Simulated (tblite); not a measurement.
Frequency calculation of SiH₄S

The run: frequency calculation of SiH₄S (sulfanylsilane). Method and program: GFN2-xTB harmonic vibrations, gas phase (tblite 0.8.0).

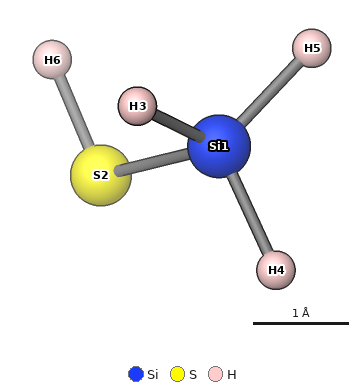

Figure 1. The input geometry (ball-and-stick view, seen at a tilt; atoms are numbered from 1 in the order of the input).

**The input**
```
{"job": {"kind": "ir", "xc": "GFN2-xTB", "basis": "xTB"}, "charge": 0, "multiplicity": 1}
Si    -0.579142    -0.004971     0.004733
S      1.403436     0.785763    -0.227301
H     -0.681621    -0.554945     1.350163
H     -1.423806     1.155851    -0.205475
H     -0.769719    -1.042135    -1.001122
H      2.057097    -0.335583     0.035854
```

The first line tells a small driver script what to run in tblite; the rest is the geometry in Å.

Launch command:
```bash
OMP_NUM_THREADS=1 python <driver script> task.json out
```

**Output**
```
mode    cm-1     km/mol
  1     143.6     23.37
  2     510.9     53.12
  3     525.6     35.40
  4     539.9     60.82
  5     709.3     31.42
  6     752.1    157.97
  7     770.5    303.09
  8     789.5    355.99
  9    2312.2    326.44
 10    2324.7    144.34
 11    2379.0    175.06
 12    2468.2    129.48
ZPE 85.088  H(298)-E 99.321  G(298)-E 16.672 kJ/mol  S 277.21 J/(mol K)
```

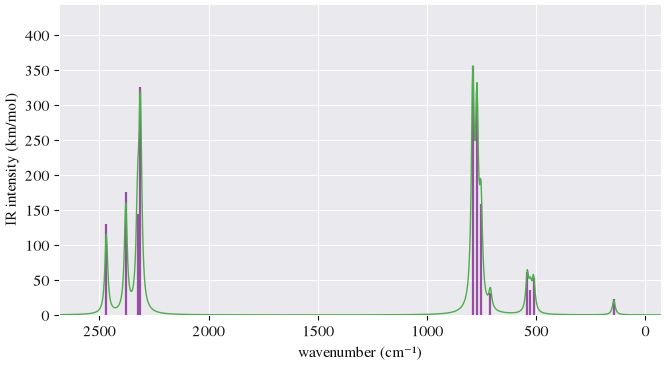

Figure 2. Harmonic infrared spectrum, unscaled: sticks (degenerate modes added up, dark ones marked on the axis) with a Lorentzian envelope of 16 cm⁻¹ full width, scaled to the tallest stick. 12 modes from 144 to 2468 cm⁻¹, none imaginary. The strongest line is at 790 cm⁻¹ (356 km/mol). All modes, in cm⁻¹ (km/mol): 144 (23), 511 (53), 526 (35), 540 (61), 709 (31), 752 (158), 770 (303), 790 (356), 2312 (326), 2325 (144), 2379 (175), 2468 (129).

**Results in brief**

| quantity | value |
| --- | --- |
| outcome | converged |
| total energy | −191.5356 eV |
| zero-point energy | 20.3360 kcal/mol |
| hardware | 1 CPU thread, shared host |
| peak memory | 0.19 GiB |

Time and hardware: the GFN2-xTB harmonic vibrations run behind this (6 atoms in its input) needed 0.07 s (wall time) on one thread of Intel Xeon 6975P-C. The machine was shared with other jobs, which can slow a run.
